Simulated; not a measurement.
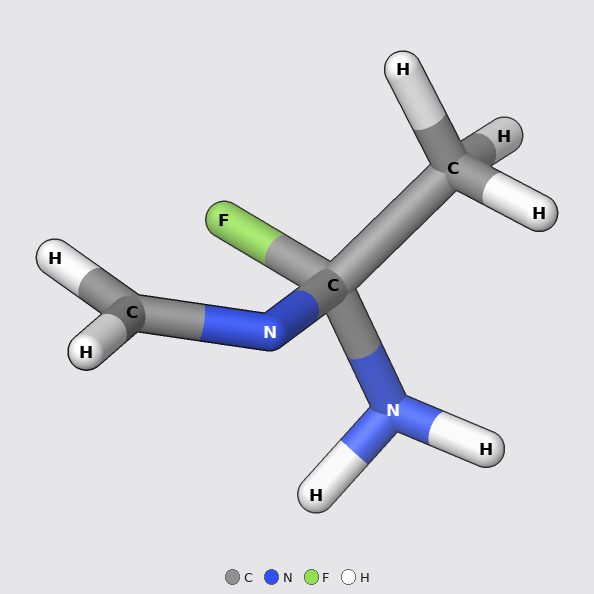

Computed geometry: PBE0-D4/def2-TZVP optimisation. No frequency run is at hand to confirm it as a minimum. Program: an electronic-structure code.

Tabulate dipole (D), HOMO–LUMO gap (eV), HOMO energy (eV) at these levels: B3LYP-D4/def2-TZVPP; PBE-D4/def2-TZVPP; r2SCAN-D4/def2-TZVPP; ωB97M-V/def2-TZVPP.

| level | dipole (D) | HOMO–LUMO gap (eV) | HOMO energy (eV) |
| --- | --- | --- | --- |
| B3LYP-D4/def2-TZVPP | 1.39 | 6.60 | −7.43 |
| PBE-D4/def2-TZVPP | 1.26 | 4.54 | −6.19 |
| r2SCAN-D4/def2-TZVPP | 1.33 | 5.06 | −6.50 |
| ωB97M-V/def2-TZVPP | 1.43 | 11.72 | −10.08 |

Timing: 4 timed runs behind this (inputs of 13 atoms) took 3.3 to 14 s of wall time each, on 4 threads of Arm Neoverse V1. The hosts were shared, and the program was a development build.
